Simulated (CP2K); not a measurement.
# BBrCl2 (bromodichloroborane) at PM3

Aim: the vertical ionisation energy of BBrCl2 (bromodichloroborane) at PM3, from 2 runs. 

Program for the calculation: CP2K 2026.2.

11 further runs of the same task are left out: 7 that didn't finish, 4 set aside as unsound or not needed.

**1. The molecule**

BBrCl2 has 4 atoms, charge 0, and is taken as a singlet. As SMILES, `ClB(Cl)Br`. The shape is that of a PBE0-D4/def2-TZVP optimisation.

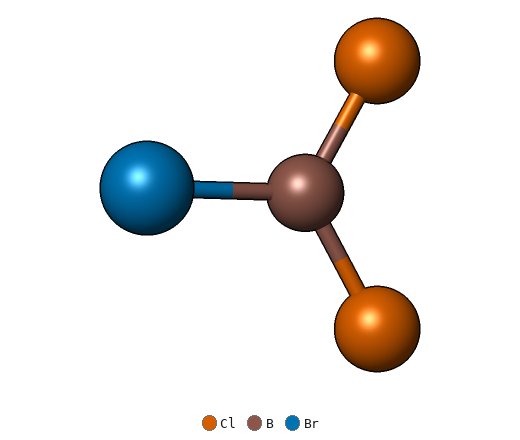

The structure, seen from a chosen angle (chlorine orange, boron brown, bromine blue).

**2. A single-point energy at PM3**

molecule.inp reads:

```
&FORCE_EVAL
    METHOD Quickstep
    &DFT
        &QS
            METHOD PM3
            EPS_DEFAULT 1.0E-10
            &SE
                &COULOMB
                    CUTOFF [angstrom] 50
                    RC_RANGE [angstrom] 0
                &END COULOMB
                &EXCHANGE
                    CUTOFF [angstrom] 50
                    RC_RANGE [angstrom] 0
                &END EXCHANGE
            &END SE
        &END QS
        &POISSON
            PERIODIC NONE
            POISSON_SOLVER ANALYTIC
        &END POISSON
        # SCF settings
        &SCF
            SCF_GUESS ATOMIC
            EPS_SCF 1.0E-06
            MAX_SCF 50
            &OT
                MINIMIZER DIIS
                PRECONDITIONER FULL_ALL
            &END OT
            &OUTER_SCF
                EPS_SCF 1.0E-06
                MAX_SCF 8
            &END OUTER_SCF
        &END SCF
        &PRINT
            &MOMENTS
                PERIODIC F
                REFERENCE COM
                MAX_MOMENT 1
            &END MOMENTS
            &MO_CUBES
                NLUMO 1
                NHOMO -1
                WRITE_CUBE F
            &END MO_CUBES
            &HIRSHFELD OFF
            &END HIRSHFELD
        &END PRINT
    &END DFT
    &SUBSYS
        &CELL
            ABC 17.6 18.7 18.7
            PERIODIC NONE
        &END CELL
        &COORD
            Cl     9.595100    10.360050    10.699200
            B      9.050200     9.655950     9.210500
            Cl     9.457300     8.014850     8.822800
            Br     8.004900    10.685150     8.000800
        &END COORD
    &END SUBSYS
&END FORCE_EVAL

&GLOBAL
    PROJECT molecule
    RUN_TYPE ENERGY
    PRINT_LEVEL MEDIUM
&END GLOBAL
```

The run is started by

```bash
$ OMP_NUM_THREADS=1 cp2k.psmp molecule.inp > molecule.out
```

Log:

```text
CP2K| version string:                                       CP2K version 2026.2
[...]
 GLOBAL| Method name                                                        CP2K
[...]
 GLOBAL| Run type                                                         ENERGY
[...]
                             - Atoms:                                          4
[...]
                             - Spherical basis functions:                     16
[...]
 Number of electrons:                                                         24
[...]
     1 OT DIIS     0.15E+00    0.1     0.27912236       -36.7462658661 -3.67E+01
[...]
    26 OT DIIS     0.15E+00    0.0     0.00000061       -38.5201856825 -7.17E-11
  *** SCF run converged in    26 steps ***
  Core-core repulsion energy [eV]:                           1079.01748415474049
  Core Hamiltonian energy [eV]:                             -1660.31891063318403
  Two-electron integral energy [eV]:                         -933.77226470972164
  Electronic energy [eV]:                                   -2127.20504298804508
  Total energy [eV]:                                        -1048.18755883330437
  Atomic reference energy [eV]:                              1044.59794109914355
  Heat of formation [kcal/mol]:                               -82.77855801537875
[...]
 SE_DIPOLE| Moment [Debye]         -0.54292143       0.53476431      -0.62943342
 SE_DIPOLE| Derivative [a.u.]       0.00000000       0.00000000       0.00000000
 *** WARNING in qs_scf_post_se.F:140 :: Printing of MO cube files not ***
 *** implemented for Semi-Empirical method.                           ***
 ENERGY| Total FORCE_EVAL ( QS ) energy [hartree]            -38.520185682535754
[...]
```

Run time: 0.77 s. Hardware: 1 thread of Arm Neoverse V1, shared host.

**3. The doublet cation at the same level**

run.inp reads:

```
&global
  project run
  run_type ENERGY
  print_level MEDIUM
&end global

&force_eval
  method Quickstep
  &dft
    charge 1
    multiplicity 2
    uks T
    &qs
      method PM3
      eps_default 1.0E-10
      &se
        &coulomb
          cutoff [angstrom] 50
          rc_range [angstrom] 0
        &end coulomb
        &exchange
          cutoff [angstrom] 50
          rc_range [angstrom] 0
        &end exchange
      &end se
    &end qs
    &poisson
      periodic NONE
      poisson_solver ANALYTIC
    &end poisson
    &scf
      scf_guess ATOMIC
      eps_scf 1.0E-06
      max_scf 50
      &ot
        minimizer DIIS
        preconditioner FULL_ALL
      &end ot
      &outer_scf
        eps_scf 1.0E-06
        max_scf 8
      &end outer_scf
    &end scf
    &print
      &moments
        periodic F
        reference COM
        max_moment 1
      &end moments
      &mo_cubes
        nlumo 1
        nhomo -1
        write_cube F
      &end mo_cubes
      &hirshfeld OFF
      &end hirshfeld
    &end print
  &end dft
  &subsys
    &cell
      abc 17.6 18.7 18.7
      periodic NONE
    &end cell
    &coord
      Cl     9.595100    10.360050    10.699200
      B      9.050200     9.655950     9.210500
      Cl     9.457300     8.014850     8.822800
      Br     8.004900    10.685150     8.000800
    &end coord
  &end subsys
&end force_eval
```

The run is started by

```bash
$ OMP_NUM_THREADS=1 cp2k.psmp run.inp > run.out
```

Log:

```text
CP2K| version string:                                       CP2K version 2026.2
[...]
 GLOBAL| Method name                                                        CP2K
[...]
 GLOBAL| Run type                                                         ENERGY
[...]
                             - Atoms:                                          4
[...]
                             - Spherical basis functions:                     16
[...]
 Number of electrons:                                                         12
[...]
     1 OT DIIS     0.15E+00    0.0     0.14350093       -36.3148410500 -3.63E+01
[...]
    19 OT DIIS     0.15E+00    0.0     0.00000097       -38.1054863115 -3.01E-10
  *** SCF run converged in    19 steps ***
  Core-core repulsion energy [eV]:                           1079.01748415474049
  Core Hamiltonian energy [eV]:                             -1586.14037039398931
  Two-electron integral energy [eV]:                        -1059.56025764539481
  Electronic energy [eV]:                                   -2115.92049921668649
  Total energy [eV]:                                        -1036.90301506194601
  Atomic reference energy [eV]:                              1044.59794109914355
  Heat of formation [kcal/mol]:                               177.44922400298842
[...]
 SE_DIPOLE| Moment [Debye]         -3.57499665       0.38141379      -6.30880707
 SE_DIPOLE| Derivative [a.u.]       0.00000000       0.00000000       0.00000000
 *** WARNING in qs_scf_post_se.F:140 :: Printing of MO cube files not ***
 *** implemented for Semi-Empirical method.                           ***
 ENERGY| Total FORCE_EVAL ( QS ) energy [hartree]            -38.105486311462073
[...]
```

Wall time 1.3 s (1 thread of Arm Neoverse V1, shared host).

**4. Summary of results**

Level: PM3.

```
                                          quantity           value
                      singlet BBrCl2: total energy    -38.52019 Eh
                     singlet BBrCl2: dipole moment          0.99 D
                 singlet BBrCl2: heat of formation  -82.8 kcal/mol
                      doublet cation: total energy    -38.10549 Eh
                 doublet cation: heat of formation  177.4 kcal/mol
vertical ionisation energy (to the doublet cation)       11.285 eV
```

Removing an electron at fixed nuclei costs 11.28 eV (1089 kJ/mol).
